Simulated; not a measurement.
## Ba$_{8}$Ti$_{8}$O$_{24}$H (charge +1): single-point calculation

Ba$_{8}$Ti$_{8}$O$_{24}$H (defect cell, 41 atoms in the cell, total charge +1), computed with DFT, r2SCAN, PAW, plane waves.

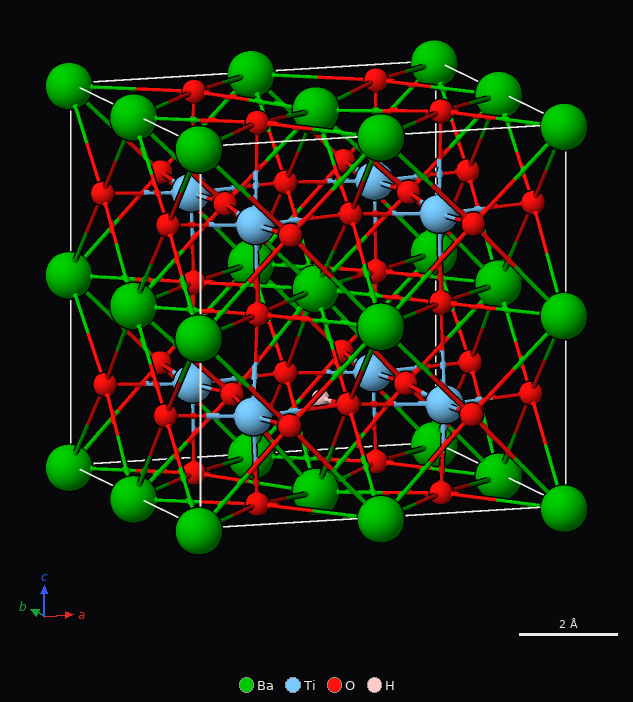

**Figure 1.** The input geometry (ball-and-stick view of the cell of the calculation, seen slightly off an axis).

Input file:
```yaml
crystal:
  lattice:
    - [7.940420, 0.000000, 0.000000]
    - [0.000000, 7.940420, 0.000000]
    - [0.000000, 0.000000, 7.940420]
  atoms:
    - { symbol: Ba, position: [0.992231, 0.990222, 0.994576] }
    - { symbol: Ba, position: [0.992029, 0.991050, 0.498691] }
    - { symbol: Ba, position: [0.993460, 0.497091, 0.993805] }
    - { symbol: Ba, position: [0.993159, 0.497028, 0.500014] }
    - { symbol: Ba, position: [0.492610, 0.995743, 0.995469] }
    - { symbol: Ba, position: [0.492470, 0.995676, 0.499506] }
    - { symbol: Ba, position: [0.494294, 0.501781, 0.982427] }
    - { symbol: Ba, position: [0.495043, 0.503283, 0.514515] }
    - { symbol: Ti, position: [0.227203, 0.233085, 0.240721] }
    - { symbol: Ti, position: [0.235753, 0.239970, 0.740247] }
    - { symbol: Ti, position: [0.239580, 0.735273, 0.242113] }
    - { symbol: Ti, position: [0.237826, 0.743201, 0.741894] }
    - { symbol: Ti, position: [0.754019, 0.239583, 0.240248] }
    - { symbol: Ti, position: [0.738757, 0.240238, 0.740178] }
    - { symbol: Ti, position: [0.733974, 0.736313, 0.242926] }
    - { symbol: Ti, position: [0.741107, 0.743865, 0.742637] }
    - { symbol: O, position: [0.243955, 0.248754, 0.007630] }
    - { symbol: O, position: [0.244696, 0.249022, 0.504683] }
    - { symbol: O, position: [0.248618, 0.749086, 0.005761] }
    - { symbol: O, position: [0.248458, 0.749793, 0.505586] }
    - { symbol: O, position: [0.747856, 0.251007, 0.007065] }
    - { symbol: O, position: [0.747603, 0.251043, 0.505333] }
    - { symbol: O, position: [0.747464, 0.750415, 0.005984] }
    - { symbol: O, position: [0.747546, 0.750715, 0.504975] }
    - { symbol: O, position: [0.994255, 0.252673, 0.253259] }
    - { symbol: O, position: [0.999354, 0.249402, 0.753130] }
    - { symbol: O, position: [0.003170, 0.743694, 0.253009] }
    - { symbol: O, position: [0.999177, 0.751485, 0.752363] }
    - { symbol: O, position: [0.494458, 0.251214, 0.254227] }
    - { symbol: O, position: [0.500303, 0.250502, 0.752981] }
    - { symbol: O, position: [0.500327, 0.752622, 0.253253] }
    - { symbol: O, position: [0.500197, 0.751634, 0.752605] }
    - { symbol: O, position: [0.245037, 0.002296, 0.252934] }
    - { symbol: O, position: [0.247018, 0.001871, 0.752872] }
    - { symbol: O, position: [0.262849, 0.496635, 0.253389] }
    - { symbol: O, position: [0.246145, 0.503399, 0.752471] }
    - { symbol: O, position: [0.744880, 0.007063, 0.252920] }
    - { symbol: O, position: [0.747848, 0.002259, 0.752772] }
    - { symbol: O, position: [0.739893, 0.500201, 0.253172] }
    - { symbol: O, position: [0.748966, 0.504169, 0.752750] }
    - { symbol: H, position: [0.460547, 0.370547, 0.251476] }
  symmetry: { detect: false }
kpoints:
  mp_grid: { grid: [1, 1, 1], shift: [0.25, 0.25, 0.25] }
hamiltonian:
  xc: r2scan
total_charge: 1
scf:
  occupations: { method: fermi_dirac, width: 0.01 }
output:
  forces: true
  eigenvalues: true
  populations: true
  charged_corrections: { epsilon: 300 }
  eigenstates: { kpoints: [[0.25, 0.25, 0.25]], e_range: [-6.0, 6.0], localisation: true }
```

Machine: 8 threads of Intel Xeon @ 2.50GHz, 14 GiB of memory available, shared host.

Launched with:
```bash
dft run in.yaml --threads 8 --pin off --max-ram 13300MiB --runs-dir r --events-out ev --progress --plain
```

Output:
```
Pseudopotentials: kind: paw
Functional definition: r2SCAN
  parameter k0 = 0.174
  parameter k1 = 0.065
  parameter a1 = 4.9479
  exchange = r2scan_x(k0 = k0, k1 = k1, a1 = a1)
  correlation = r2scan_c
Crystal: 41 atoms, lattice volume = 500.646 Å³
Basis set: ecut = 500 eV, 12797 PW (Γ), exchange–correlation on 240×240×240 points (64 copies of the dense FFT grid, shifted against one another)
Bands: 201, of which v1, the nominal top of the filled ones, is band 160 counted from 1 (159 counted from 0)
Symmetry: 1 space group operations
k-points: 1
Non-local potential: Ba, projectors of the file, l = 0: 3, l = 1: 2, l = 2: 2, l = 3: 2
Non-local potential: Ti, projectors of the file, l = 0: 3, l = 1: 2, l = 2: 3, l = 3: 1
Non-local potential: O, projectors of the file, l = 0: 2, l = 1: 2, l = 2: 1
Non-local potential: H, projectors of the file, l = 0: 2, l = 1: 1
PAW form: soft (Blöchl's): semilocal exchange-correlation on the pseudo side does not see the compensation charge
PAW frozen core: Ba, regenerated for the run's functional (the file was generated under x = pbe(κ = 0.804, μ = 0.2195149727645171), c = pbe(β = 0.06672455060314922))
PAW frozen core: Ti, regenerated for the run's functional (the file was generated under x = pbe(κ = 0.804, μ = 0.2195149727645171), c = pbe(β = 0.06672455060314922))
PAW frozen core: O, regenerated for the run's functional (the file was generated under x = pbe(κ = 0.804, μ = 0.2195149727645171), c = pbe(β = 0.06672455060314922))
PAW one-centre angular grid: Ba, 302 points (default); XC on 160 Gauss nodes
PAW one-centre angular grid: Ti, 590 points (default); XC on 160 Gauss nodes
PAW one-centre angular grid: O, 302 points (default); XC on 160 Gauss nodes
PAW one-centre angular grid: H, 302 points (default); XC on 160 Gauss nodes
Initial density: superposition of atomic densities (neutral atoms scaled as one to the charged cell's electrons: chi_scale 0, normalization atom), corrected by the library's trained network
Initial wavefunctions: pseudopotential atomic-orbital guess
Functional: x = r2scan, c = r2scan; τ floored in thin density (d = 2e-4 eV/Å³)
SCF iter   1: F=—  HF=-81497.130897 eV  |F-HF|=—  |Δ(HF+E_count)|=         —  Δρ=2.07e-2  dr2=2.48e0  dr2_τ=2.12e0  ethr=1.77e-3  ⟨swp⟩=6.0  Hψ=838  notcnv=0  defer=4
preconditioner: auto → Resta (q_TF=auto, 2.532 Å⁻¹)  ε∞=5.0  [insulator: Δε(μ)=3.655 eV  Ē_g=13.219 eV  σ=0.010 eV  W_gap=1.00  n_scr=146 (ndim 8)  ℏωp=26.6 eV  f_vac=0.000  D(μ)=0.00/eV (n_scr^D=0)  ε∞_Penn≈5.0]
SCF iter   2: F=—  HF=-81498.092412 eV  |F-HF|=—  |Δ(HF+E_count)|=   9.62e-1  Δρ=1.01e-2  dr2=3.19e-1  dr2_τ=1.38e-1  ethr=7.75e-4  ⟨swp⟩=3.0  Hψ=348  notcnv=0  defer=35
SCF iter   3: F=—  HF=-81498.057902 eV  |F-HF|=—  |Δ(HF+E_count)|=   3.45e-2  Δρ=3.81e-3  dr2=4.96e-2  dr2_τ=3.68e-3  ethr=9.96e-5  ⟨swp⟩=3.0  Hψ=247  notcnv=0  defer=35
SCF iter   4: F=—  HF=-81498.055354 eV  |F-HF|=—  |Δ(HF+E_count)|=   2.55e-3  Δρ=1.51e-3  dr2=9.10e-3  dr2_τ=1.10e-3  ethr=1.55e-5  ⟨swp⟩=2.0  Hψ=268  notcnv=0  defer=35
SCF iter   5: F=—  HF=-81498.054051 eV  |F-HF|=—  |Δ(HF+E_count)|=   1.30e-3  Δρ=4.87e-4  dr2=1.01e-3  dr2_τ=9.00e-5  ethr=2.85e-6  ⟨swp⟩=2.0  Hψ=292  notcnv=0  defer=35
SCF iter   6: F=—  HF=-81498.053967 eV  |F-HF|=—  |Δ(HF+E_count)|=   8.46e-5  Δρ=1.58e-4  dr2=1.33e-4  dr2_τ=1.68e-5  ethr=3.14e-7  ⟨swp⟩=2.0  Hψ=290  notcnv=0  defer=35
SCF iter   7: F=—  HF=-81498.053929 eV  |F-HF|=—  |Δ(HF+E_count)|=   3.74e-5  Δρ=7.49e-5  dr2=3.01e-5  dr2_τ=1.99e-6  ethr=4.15e-8  ⟨swp⟩=2.0  Hψ=286  notcnv=0  defer=35
SCF iter   8: F=—  HF=-81498.053578 eV  |F-HF|=—  |Δ(HF+E_count)|=   3.51e-4  Δρ=1.99e-5  dr2=1.72e-6  dr2_τ=2.30e-7  ethr=9.39e-9  ⟨swp⟩=2.0  Hψ=321  notcnv=0  defer=35
SCF iter   9: F=—  HF=-81498.053579 eV  |F-HF|=—  |Δ(HF+E_count)|=   4.51e-7  Δρ=8.23e-6  dr2=3.24e-7  dr2_τ=4.30e-8  ethr=5.39e-10  ⟨swp⟩=2.0  Hψ=286  notcnv=0  defer=35
SCF iter  10: F=-81498.053579 eV  HF=-81498.053579 eV  |F-HF|=2.49e-9  |Δ(HF+E_count)|=   1.18e-8  Δρ=2.45e-6  dr2=2.39e-8  dr2_τ=3.18e-9  ethr=3.13e-11  ⟨swp⟩=11.0  Hψ=1075  notcnv=0
SCF 1 converged in 10 iterations: F = -81498.053579 eV  dr2 = 2.39e-8
  greatest PAW one-centre occupation: 1.000 electrons in one spin orbital (limit 2), on the Ti atom at site 8 (counted from 0), in its partial waves of l = 1
```

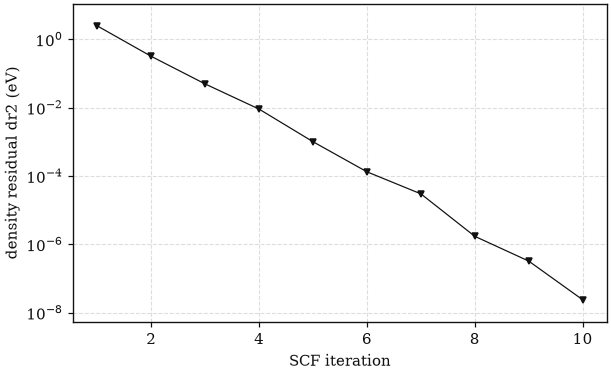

**Figure 2.** Convergence of the self-consistent field: density residual dr2 against the SCF iteration. The residual falls at every step.

```
NSCF: frozen V_eff on 1 k-points
SCF converged after 10 iterations
Free energy (F): -81498.053579 eV
Harris-Foulkes:  -81498.053579 eV  (|F-HF|=2.49e-9)
Internal energy: -81498.053579 eV  (E = F + TS)
E sigma→0 (E₀):  -81498.053579 eV
Fermi energy:    11.761182 eV
--- Per-component energies (eV) ---
  E_band       = -1276.804324
  E_kinetic    = 7824.717649
  E_local      = -16629.270919  (includes V_loc(G=0)·N_el)
  E_nonlocal   = 1599.340065
  E_hartree    = 6527.062976
  E_xc         = -3811.425849
  E_vxc        = -4846.183543  (∫ρ·V_xc dr)
  E_paw        = -54284.585727  (= ΣΔE_a)
  E_vpaw       = -2573.655850  (= ΣTr[D̂ρ^β])
  E_aug_tail   = 0.025179  (compensation charges beyond the density's cutoff)
  E_vtau       = 294.097885  (kinetic-family band-sum trace: ∫τ·v_τ [+ j·A + Jᵃ·Aᵃ] dr)
  E_ewald      = -22721.686041
  E_core_change = -2.230912  (= ΣΔE_core)
  E_smearing   = -0.000000  (= −TS)
  E_closure    = -0.000000  (closes the sum)
  E_deformation_potential = 22.272605  (in the stress; not in F)
  Σ components = -81498.053579   (vs F -81498.053579, Δ=0.00e0)
--- Forces (eV/Å), atoms counted from 1 ---
  atom   1  Ba     0.01541364     0.03332469     0.04617808
  atom   2  Ba     0.01496126     0.02971152     0.00217035
  atom   3  Ba     0.01674849     0.01582890     0.04819206
  atom   4  Ba     0.02322937     0.01232704    -0.00460864
  atom   5  Ba     0.02000670     0.02091573     0.03705116
  atom   6  Ba     0.01874327     0.02041773     0.00296171
  atom   7  Ba     0.01491028    -0.02104970     0.08101176
  atom   8  Ba     0.00759759    -0.02388431    -0.04991846
  atom   9  Ti    -0.00340786     0.02000218     0.00381604
  atom  10  Ti     0.00254230     0.00620648     0.01135240
  atom  11  Ti     0.00027165     0.00412856     0.00860168
  atom  12  Ti     0.00296782     0.01613792     0.00803137
  atom  13  Ti     0.04393598     0.00233838     0.00350234
  atom  14  Ti     0.02244228     0.00712495     0.01122402
  atom  15  Ti     0.02529417     0.01595782     0.00847704
  atom  16  Ti     0.00831286     0.01454756     0.00810338
  atom  17  O      0.00118521    -0.01638407     0.03318203
  atom  18  O     -0.00218640    -0.01187608     0.00379014
  atom  19  O     -0.02181174    -0.01850797     0.01421267
  atom  20  O     -0.02371239    -0.01702691     0.01984719
  atom  21  O     -0.02717147    -0.02032467     0.03380714
  atom  22  O     -0.03076913    -0.02075829     0.00701332
  atom  23  O     -0.02125180    -0.02185136     0.01603830
  atom  24  O     -0.01601042    -0.01742818     0.01360320
  atom  25  O      0.01138490    -0.03126133    -0.02386767
  atom  26  O      0.01495391    -0.02463136    -0.02505518
  atom  27  O      0.00167695    -0.00815983    -0.02640784
  atom  28  O      0.01406452    -0.02704982    -0.02379512
  atom  29  O     -0.21698728     0.71805849    -0.03656742
  atom  30  O      0.00575146    -0.02984425    -0.02297762
  atom  31  O      0.02355796    -0.03533213    -0.02130737
  atom  32  O      0.01542647     0.00302633    -0.02128422
  atom  33  O     -0.01284821     0.03040487    -0.02491635
  atom  34  O     -0.02069536     0.01276528    -0.02325239
  atom  35  O     -0.08164965     0.03338929    -0.02051399
  atom  36  O     -0.02875224     0.00524803    -0.02091029
  atom  37  O     -0.00994773     0.01672827    -0.02473479
  atom  38  O     -0.02175125     0.01219759    -0.02371211
  atom  39  O     -0.01374112     0.02176021    -0.02010648
  atom  40  O     -0.00536369     0.01327566    -0.02222367
  atom  41  H      0.23264658    -0.74032935     0.01377786
  max |Σ_I F_I| component: 2.14e-4 eV/Å
--- Charged-cell corrections in eV (Makov–Payne, q = +1.000 e, ε = 300.000) ---
  F (periodic)     = -81498.053579  (uncorrected; the corrections below are reported, never added to it)
  E_corr1          = +0.008576  (monopole, q²α_M/2εL)
  F Makov-Payne    = -81498.045003  (F + E_corr1; no measured alignment; for a localised charge, not one spread in a band: unchecked)
--- Band table (eV) ---
  k-point 0: bands = ["-48.2558", "-48.2131", "-48.1451", "-48.1410", "-48.1244", "-48.1100", "-48.1001", "-48.0957", "-23.5864", "-23.5200", "-23.4786", "-23.4633", "-23.4549", "-23.4156", "-23.3846", "-23.3746", "-23.3737", "-23.3711", "-23.3660", "-23.3537", "-23.3507", "-23.3383", "-23.3339", "-23.3313", "-23.3271", "-23.3244", "-23.3214", "-23.3178", "-23.3085", "-23.3043", "-23.2994", "-23.2917", "-14.8033", "-14.6937", "-14.6814", "-14.6381", "-14.6055", "-14.5835", "-14.5666", "-14.5214",
      "-10.0169", "-7.6903", "-7.5511", "-7.5187", "-7.4889", "-7.3402", "-7.2356", "-7.1953", "-7.0251", "-6.8663", "-6.8385", "-6.8266", "-6.8017", "-6.7831", "-6.7654", "-6.7373", "-6.7252", "-6.6961", "-6.6861", "-6.6653", "-6.6500", "-6.6300", "-6.6005", "-6.5949", "-0.3097", "-0.1710", "0.0498", "0.1504", "0.1708", "0.2404", "0.2710", "0.2856", "0.3261", "0.3455", "0.3955", "0.4123", "0.4287", "0.4460", "0.4706", "0.5182",
      "0.5446", "0.6367", "0.6761", "0.7055", "0.7185", "0.7637", "0.7930", "0.8077", "3.7378", "5.7062", "6.2367", "6.2918", "6.3172", "6.3921", "6.4580", "6.4815", "6.5874", "6.6415", "6.7021", "6.7128", "6.7245", "6.7430", "6.7723", "6.8261", "7.0072", "7.1486", "7.3614", "7.4266", "7.4822", "7.5178", "7.6249", "7.6439", "7.6487", "7.6964", "7.7113", "7.7494", "7.7656", "7.8134", "7.8410", "7.8790",
      "7.8970", "7.9258", "7.9719", "8.0081", "8.0441", "8.0649", "8.1049", "8.2544", "8.3989", "8.4352", "8.4465", "8.5182", "8.6358", "8.7597", "8.8267", "8.8456", "8.9828", "9.1090", "9.1229", "9.1820", "9.2303", "9.2862", "9.3487", "9.3807", "9.3980", "9.4210", "9.4654", "9.5050", "9.5199", "9.5427", "9.5601", "9.5916", "9.7603", "9.7936", "9.8214", "9.9199", "10.0455", "10.0734", "10.1309", "10.1442",
      "13.3759", "13.4201", "13.4891", "13.5115", "13.5391", "13.6026", "14.1956", "14.2890", "14.3295", "14.3482", "14.3691", "14.3834", "14.4045", "14.4217", "14.4385", "14.5019", "14.5283", "14.5401", "14.7644", "14.8152", "14.8473", "14.9197", "14.9853", "15.0085", "15.6848", "15.8184", "15.8319", "15.8575", "15.8738", "16.3490", "16.3950", "16.4590", "16.7201", "17.0166", "17.1754", "17.2213", "17.3415", "17.8746", "17.9950", "18.0963",
      "18.1741"]
--- Löwdin populations: 41 sites ---
  site symbol       q [e]
     0     Ba      8.2047
     1     Ba      8.2059
     2     Ba      8.2069
     3     Ba      8.2068
     4     Ba      8.2081
     5     Ba      8.2088
     6     Ba      8.1957
     7     Ba      8.1930
     8     Ti     10.7120
     9     Ti     10.6992
    10     Ti     10.6916
    11     Ti     10.7061
    12     Ti     10.6928
    13     Ti     10.7009
    14     Ti     10.6982
    15     Ti     10.7050
    16      O      6.8847
    17      O      6.8896
    18      O      6.8998
    19      O      6.8969
    20      O      6.8779
    21      O      6.8888
    22      O      6.9054
    23      O      6.9024
    24      O      6.8140
    25      O      6.8897
    26      O      6.9076
    27      O      6.9035
    28      O      6.8176
    29      O      6.9183
    30      O      6.8707
    31      O      6.9331
    32      O      6.8684
    33      O      6.8983
    34      O      6.9031
    35      O      6.9257
    36      O      6.8819
    37      O      6.8969
    38      O      6.8859
    39      O      6.9261
    40      H      0.7041
  spilling = 0.008356 (of n_electrons = 320.000000)
```

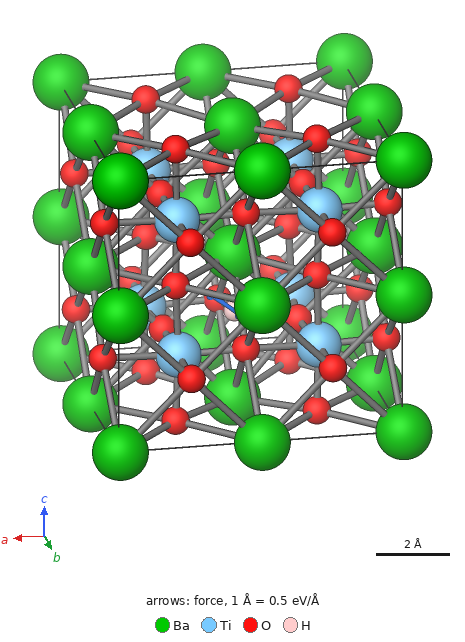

**Figure 3.** Forces on the atoms as blue arrows (ball-and-stick view of the cell of the calculation, seen at an oblique angle); the smallest are left out. The largest act on H41 (0.78 eV/Å); O29 (0.75 eV/Å). Atoms are counted from 1 in the order of the input and aren't labelled in the picture. 

Summary:

- outcome: converged
- electrons treated: 320
- free energy: −81498.0536 eV
- Fermi energy: 11.761 eV
- largest force (length of the vector): 0.776 eV/Å
- wall time: 14 s (CPU time 94 s)
- peak memory: 1.9 GiB

Notes:

The k-point mesh is coarse for a cell of this size, so the results may not be converged.
